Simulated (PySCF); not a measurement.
## GW calculation, with input and output: CH2N

- system: CH2N, multiplicity 2
- method: G0W0 (TPSSh)/cc-pVTZ, UKS (PySCF 2.14.0)

The geometry comes from this level: GFN2-xTB.

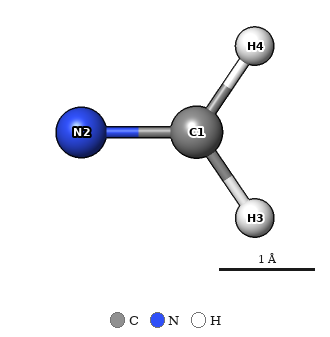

**Figure 1.** The input geometry (ball-and-stick view, seen on its broad side; atoms are numbered from 1 in the order of the input). Bond lengths as drawn: C–H 1.10 Å and C–N 1.21 Å.

Input (calc.py)
```python
from pyscf import gto, dft
from pyscf.gw.ugw_ac import UGWAC

mol = gto.Mole()
mol.atom = 'input.xyz'
mol.verbose = 3
mol.spin = 1
mol.basis = 'cc-pvtz'
mol.max_memory = 1860
mol.build()

mf = dft.UKS(mol, xc='tpssh')
mf.conv_tol = 0.0001
mf.grids.level = 4
mf.kernel()

e_final = mf.e_tot
print('Final energy', e_final)

nocc = mol.nelec[0]
orbs = list(range(max(0, nocc - 2), min(mol.nao, nocc + 2)))
mygw = UGWAC(mf)
mygw.orbs = orbs
mygw.kernel()
for s in range(2):
    print('spin', s)
    for p in orbs:
        print('%4d %12.4f %12.4f' % (p + 1, mf.mo_energy[s][p] * 27.211386, mygw.mo_energy[s][p] * 27.211386))
```

File input.xyz
```
4

C      0.002710     0.001910    -0.000060
N      0.728320     0.589110     0.775720
H     -0.865040     0.458820    -0.492030
H      0.134020    -1.049840    -0.283630
```

Run as:
```bash
OMP_NUM_THREADS=1 python calc.py
```

The program's output
```
WARN: HOMO -0.222653981306816 >= LUMO -0.222653981306815

converged SCF energy = -94.0200570855179  <S^2> = 0.75948924  2S+1 = 2.0094668
Final energy -94.0200570855179

WARN: GW QP energies may not be sorted from min to max

spin 0
   7      -9.3926     -12.7188
   8      -6.8719     -10.0517
   9      -0.7700       2.5461
  10       1.3032       3.3912
spin 1
   7      -9.0972     -12.5599
   8      -2.9144       0.0154
   9      -0.5067       2.7148
  10       1.4801       3.4767
```

Key numbers

| quantity | value |
| --- | --- |
| outcome | converged |
| total energy | −94.020057 hartree |
| basis functions | 88 |
| ⟨S²⟩ | 0.759 |
| dipole moment | 2.45 D |
| hardware | 1 thread of Arm Neoverse V2, 24 GiB of memory available, shared host |
| wall time | 17 s |
| peak memory | 0.5 GiB |
